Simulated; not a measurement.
# BrH$_{3}$Si···H$_{2}$O: what the fields show

Input

```
crystal:
  periodic: [false, false, false]
  atoms:
    - {symbol: Si, position_ang: [-0.531339, 0.131257, -1.135869]}
    - {symbol: O, position_ang: [0.958302, -0.760755, 1.541362]}
    - {symbol: H, position_ang: [-1.475188, -0.575406, -0.245695]}
    - {symbol: H, position_ang: [0.693046, -0.648376, -1.402628]}
    - {symbol: H, position_ang: [-1.205265, 0.493133, -2.405847]}
    - {symbol: H, position_ang: [1.158799, 0.180159, 1.543407]}
    - {symbol: Br, position_ang: [0.042483, 2.068152, -0.175333]}
    - {symbol: H, position_ang: [0.359063, -0.888262, 2.280503]}
basis:
  gaussian: {orbitals: def2-TZVPP}
hamiltonian: {xc: pbe0, dispersion: d4}
output: {orbitals: {seedname: orbitals}}
```

Command:

```sh
dft run in.yaml --threads 4 --pin off --events-out ev --progress --plain --max-ram 9574MiB
```

The product side of a reaction path; geometry: PBE0-D4/def2-TZVP.

Theory: RKS PBE0-D4/def2-TZVPP.

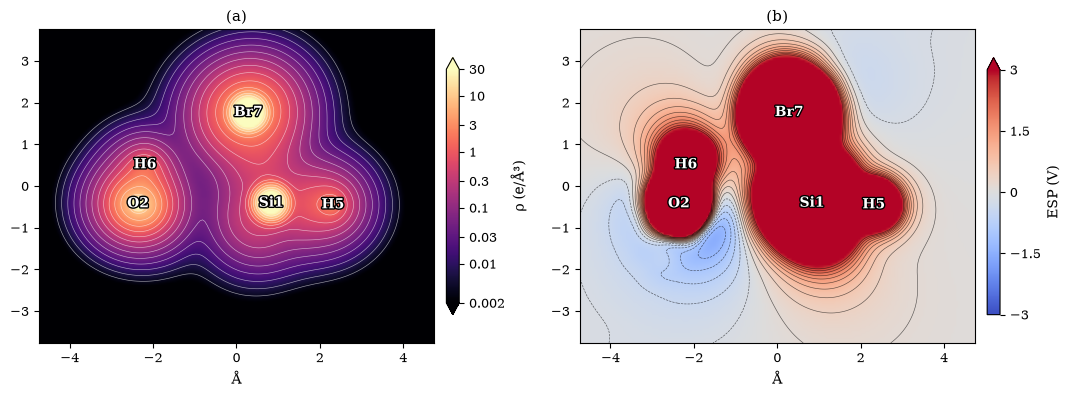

Figure 1. (a) electron density; (b) electrostatic potential on the plane of atoms H5, Si1 and Br7.

What does the map show?

The section cuts through Si, O, H and Br sites. Si1···O2 (3.19 Å): the density falls to about 0.05 e/Å³ on the way (a weak contact between the two molecules). Si–Br (2.24 Å): ρ is about 0.76 e/Å³ halfway. O–H (0.96 Å): ρ at the midpoint is about 3.8 e/Å³. Si–H (1.48 Å): ρ is about 0.83 e/Å³ halfway. Outside the dense part of the complex the potential is most negative (−1.5 V) near O2.

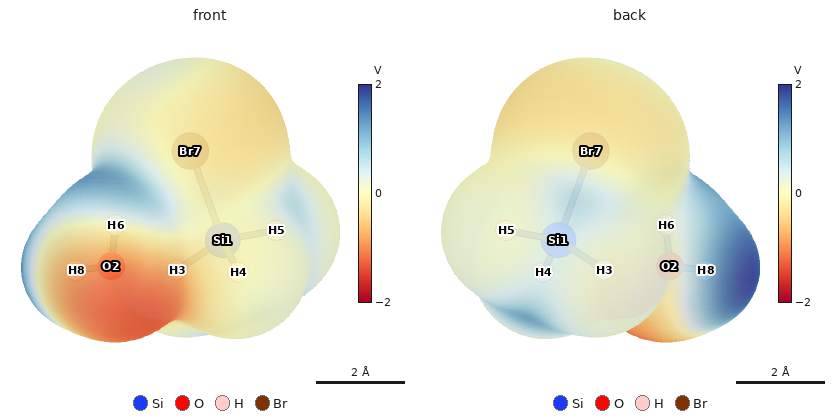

Figure 2. The molecular electrostatic potential painted on the density surface at 0.001 e/bohr³, seen from the front and from behind; red is negative and blue positive.

Describe the electrostatic potential map.

The most negative region (about −1.3 V, or −30 kcal/mol for a unit charge) lies over O2, the most positive (about +1.9 V, or +44 kcal/mol for a unit charge) over H8. O2 is a likely acceptor of a hydrogen bond.

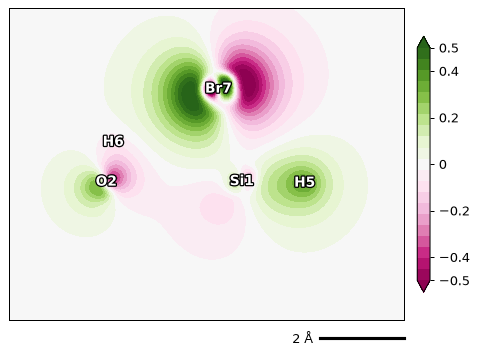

Figure 3. The HOMO on the plane of atoms H5, Si1 and Br7 (values in Å⁻³ᐟ²; the overall sign is arbitrary).

Describe this orbital and give its energy.

Its weight (Hirshfeld) is mainly on Br7 (about 75 %), Si1 (about 10 %) and H5 (about 5 %); largely a lone pair of Br7. Its energy is −8.48 eV.

Timing: a run of the PBE0-D4/def2-TZVPP calculation behind this (8 atoms in its input) took 2.1 s of wall time on 4 threads of Arm Neoverse V1. The host was shared with other jobs. The program was a development build.
